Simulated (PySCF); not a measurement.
**CH4ClInOS (SMILES C[O][In]([SH])[Cl]) at 3 levels**

Aim: a comparison of 3 runs (HF/STO-3G, BP86/def2-TZVP, CCSD/def2-SVP) of CH4ClInOS. 

The results are computed with PySCF 2.14.0.

**1. Starting point**

CH4ClInOS has 9 atoms, charge 0, and is taken as a singlet. As SMILES, `C[O][In]([SH])[Cl]`. The shape comes from GFN2-xTB, which is rough for such elements, and wasn't checked as a minimum. This is one conformer, not always the lowest.

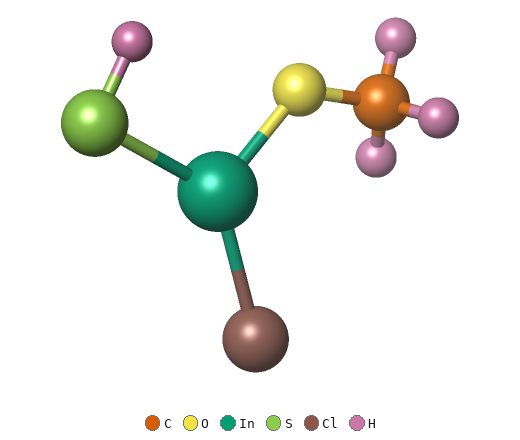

The structure, seen from a chosen angle (carbon orange, oxygen yellow, indium teal, sulfur green, chlorine brown, hydrogen pink).

**2. Energy and forces at HF/STO-3G (run 1)**

run.py

```python
# C[O][In]([SH])[Cl]
import pyscf.grad
from pyscf import gto, scf

mol = gto.M(
    atom=[
    ('C', (0.976410, 1.063110, 0.786280)),
    ('O', (0.224670, -0.109100, 0.615110)),
    ('In', (-0.839090, -0.562120, -1.030490)),
    ('S', (-1.766930, -2.763930, -0.719920)),
    ('Cl', (-0.969190, 1.053020, -2.682800)),
    ('H', (1.114440, 1.199660, 1.863200)),
    ('H', (1.960070, 0.977980, 0.312360)),
    ('H', (0.468130, 1.950440, 0.391220)),
    ('H', (-1.168520, -2.809070, 0.465040)),
],
    max_memory=1860,
    verbose=4,
    basis='sto-3g',
    charge=0,
)

calc0 = scf.RHF(mol)
calc0.conv_tol = 1e-10
calc0.kernel()
if not calc0.converged:
    calc0 = calc0.newton().run(calc0.mo_coeff, calc0.mo_occ)

etot = calc0.e_tot
print(f'total energy: {etot:.8f} hartree')
grad = calc0.Gradients().kernel()
calc0.analyze()
```

Started as:

```sh
$ OMP_NUM_THREADS=1 python run.py
```

What it wrote:

```text
PySCF version 2.14.0

[... 79 lines left out ...]
Total Energy =                       -6644.351745252792171
[... 9 lines left out ...]
MO #3   energy= -138.075333823981  occ= 2
[... 7 lines left out ...]
MO #11  energy= -24.7679067864448  occ= 2
[... 7 lines left out ...]
MO #19  energy= -10.289366729067   occ= 2
[... 7 lines left out ...]
MO #27  energy= -4.30112907974782  occ= 2
[... 7 lines left out ...]
MO #35  energy= -0.61622165848715  occ= 2
[... 7 lines left out ...]
MO #43  energy= -0.458246316895975 occ= 2
[... 7 lines left out ...]
MO #51  energy= 0.20025476172965   occ= 0
[... 7 lines left out ...]
MO #59  energy= 0.779030312949053  occ= 0
[... 71 lines left out ...]
Dipole moment(X, Y, Z, Debye):  0.11727, -1.23641,  0.99658
```

It took 11 s on 1 thread of Intel Xeon at 2.70GHz, shared host; peak memory 0.13 GiB.

**3. Energy and gradient at BP86/def2-TZVP (core potential) (run 2)**

calc.py

```python
import pyscf.grad
from pyscf import gto, dft

molecule = gto.M(
    atom='''
C      1.845147     2.008987     1.485854
O      0.424565    -0.206169     1.162389
In    -1.585650    -1.062253    -1.947344
S     -3.339014    -5.223071    -1.360452
Cl    -1.831504     1.989919    -5.069757
H      2.105986     2.267029     3.520938
H      3.703995     1.848114     0.590275
H      0.884637     3.685797     0.739299
H     -2.208183    -5.308373     0.878798
''',
    basis='def2-tzvp',
    verbose=3,
    ecp={'In': 'def2-svp'},
    spin=0,
    max_memory=1860,
    unit='bohr',
    charge=0,
)

mf = dft.RKS(molecule)
mf.xc = 'bp86'
mf.conv_tol = 1e-10
mf.grids.level = 5
mf.kernel()
if not mf.converged:
    mf = mf.newton().run(mf.mo_coeff, mf.mo_occ)

energy = mf.e_tot
print('E = %.10f Eh' % energy)
grad = mf.Gradients().kernel()
mf.analyze()
```

Started as:

```sh
$ OMP_NUM_THREADS=1 python calc.py
```

What it wrote:

```text
converged SCF energy = -1164.6285265011
[... 19 lines left out ...]
MO #10  energy= -5.71753288144402  occ= 2
[... 24 lines left out ...]
MO #35  energy= -0.250099853517848 occ= 2
[... 24 lines left out ...]
MO #60  energy= 0.284523166208053  occ= 0
[... 24 lines left out ...]
MO #85  energy= 0.685868017044739  occ= 0
[... 24 lines left out ...]
MO #110 energy= 1.41033716829369   occ= 0
[... 24 lines left out ...]
MO #135 energy= 1.965750575914     occ= 0
[... 24 lines left out ...]
MO #160 energy= 2.46228360665804   occ= 0
[... 24 lines left out ...]
MO #185 energy= 5.06241227178054   occ= 0
[... 24 lines left out ...]
MO #210 energy= 125.654515085985   occ= 0
[... 10 lines left out ...]
Dipole moment(X, Y, Z, Debye):  0.43113, -0.11926,  0.65486
```

Run time: 6.5 min. Hardware: 1 thread of Intel Xeon at 2.70GHz, shared host; peak memory 1.7 GiB.

**4. The energy at CCSD/def2-SVP (core potential) (run 3)**

job.py

```python
from pyscf import gto, cc

system = gto.M(
    atom='''
C      0.976410     1.063110     0.786280
O      0.224670    -0.109100     0.615110
In    -0.839090    -0.562120    -1.030490
S     -1.766930    -2.763930    -0.719920
Cl    -0.969190     1.053020    -2.682800
H      1.114440     1.199660     1.863200
H      1.960070     0.977980     0.312360
H      0.468130     1.950440     0.391220
H     -1.168520    -2.809070     0.465040
''',
    ecp={'In': 'def2-svp'},
    charge=0,
    basis='def2-svp',
    max_memory=1860,
    verbose=3,
)

calc0 = system.RHF()
calc0.conv_tol = 1e-10
calc0.kernel()
if not calc0.converged:
    calc0 = calc0.newton().run(calc0.mo_coeff, calc0.mo_occ)

mycc = cc.CCSD(calc0, frozen=16)
mycc.kernel()
etot = mycc.e_tot
print(f'total energy: {etot:.8f} hartree')
calc0.analyze()
```

Started as:

```sh
$ OMP_NUM_THREADS=1 python job.py
```

What it wrote:

```text
converged SCF energy = -1161.02369398681
[... 8 lines left out ...]
MO #6   energy= -8.96627986467207  occ= 2
[... 12 lines left out ...]
MO #19  energy= -1.09075317483147  occ= 2
[... 12 lines left out ...]
MO #32  energy= -0.468580705971953 occ= 2
[... 12 lines left out ...]
MO #45  energy= 0.277002379315056  occ= 0
[... 12 lines left out ...]
MO #58  energy= 0.718241696648259  occ= 0
[... 12 lines left out ...]
MO #71  energy= 1.05088803814871   occ= 0
[... 12 lines left out ...]
MO #84  energy= 1.57238775768315   occ= 0
[... 12 lines left out ...]
MO #97  energy= 2.65566769486656   occ= 0
[... 12 lines left out ...]
MO #110 energy= 61.6308269346491   occ= 0
[... 10 lines left out ...]
Dipole moment(X, Y, Z, Debye):  0.36593,  0.11306,  0.17052
```

Wall time 51 s (1 thread of Intel Xeon at 2.70GHz, shared host); peak memory 0.87 GiB.

**5. Overview of the runs**

```tsv
run	level	core potential	integration grid	energy (Eh)	dipole moment (D) of the reference	HOMO energy (eV)	LUMO energy (eV)	wall time
1	HF/STO-3G	–	–	-6644.351745	1.59	-7.47	5.45	11 s
2	BP86/def2-TZVP (core potential)	def2-svp	5	-1164.628527	0.79	-6.34	-3.38	6.5 min
3	CCSD/def2-SVP (core potential)	def2-svp	–	-1161.745903	0.42	-10.61	1.17	51 s
```

**6. Outcome**

| quantity | value |
| --- | --- |
| run 3: total energy | -1161.74590 Eh |
| run 3: dipole moment (Hartree–Fock density) | 0.42 D |
| run 3: HOMO energy (Hartree–Fock orbitals) | -10.61 eV |
| run 3: LUMO energy (Hartree–Fock orbitals) | 1.17 eV |
| run 3: HOMO–LUMO gap (Hartree–Fock orbitals) | 11.78 eV |
| run 3: correlation energy (16 core orbitals frozen) | -722.2 mEh |
| run 3: T1 diagnostic | 0.014 |

What this shows: Some runs of one species differ in core potentials or relativity; totals across that change don't compare. In run 1 the basis is minimal, so the values are rough. In run 1 relativity is left out where basis or elements ask for it. All runs together took 7.5 min, the longest 6.5 min.
